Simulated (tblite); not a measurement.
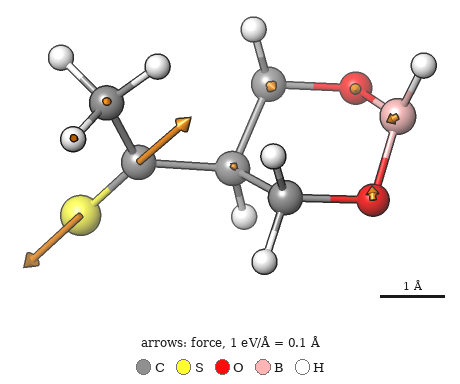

Starting geometry of C₅H₈BO₂S (multiplicity 2) with the computed forces as orange arrows. The picture is a ball-and-stick view, seen face on.

All numbers below come from tblite, GFN2-xTB geometry optimisation, gas phase. 

### Is this structure relaxed? If not, where do the atoms go?

It isn't relaxed: the largest force vector, on the S atom, is 14.30 eV/Å. The final displacements have little in common with the starting forces (cosine between the two patterns 0.13). The energy falls by 74.7 kcal/mol in 111 geometry steps. The atom that moves furthest after the best rigid fit is an H atom (1.18 Å). By element the largest moves are H 1.18 Å, O 0.95 Å, S 0.67 Å, C 0.42 Å, B 0.10 Å. Some distances before and after: C–S 1.431 → 1.628 Å, B–O 1.473 → 1.348 Å, B–O 1.472 → 1.369 Å, C–O 1.408 → 1.338 Å. Bond angles that change, for instance: C–O–B 107.0° → 120.5°, B–O–C 107.6° → 120.7°, C–C–H 113.6° → 123.8°. Among other motions, torsion angles change about C–C by about 30°, C–C by about 25°. Cost: 0.67 s on 1 thread of Arm Neoverse V2, on a shared host.
